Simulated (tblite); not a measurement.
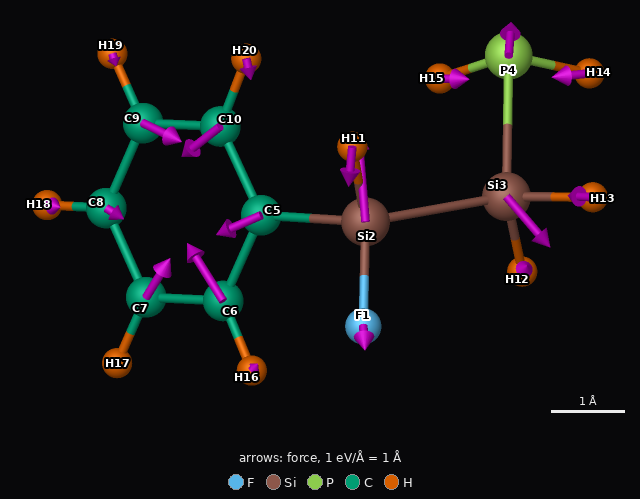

Starting geometry of C₆H₁₀FPSi₂ with the computed forces as purple arrows. The picture is a ball-and-stick view, seen at a tilt.

Computed with tblite 0.8.0, GFN2-xTB geometry optimisation, gas phase. 

What follows when this structure is relaxed?

It isn't relaxed: the largest force vector, on Si2, is 1.25 eV/Å. The final displacements have little in common with the starting forces (cosine between the two patterns 0.11). The largest move after the best rigid fit is that of H11, 0.63 Å. Largest moves by element: H 0.63 Å, F 0.53 Å, P 0.39 Å, C 0.32 Å, Si 0.18 Å. Among the contacts that change: Si3–H13 1.504 → 1.470 Å, Si2–H11 1.495 → 1.464 Å, P4–H14 1.411 → 1.379 Å, Si3–P4 2.217 → 2.245 Å. Bond angles that change, for instance: F1–Si2–H11 109.1° → 101.9°, Si3–Si2–H11 110.9° → 117.6°, Si2–Si3–P4 112.8° → 107.7°. Among other motions, torsion angles change about Si2–C5 by about 30°, Si2–Si3 by about 20°. Over 103 geometry steps the energy falls by 0.207 eV. The run took 3.3 s on 1 thread of Intel(R) Xeon(R) Platinum 8259CL CPU @ 2.50GHz (shared host).
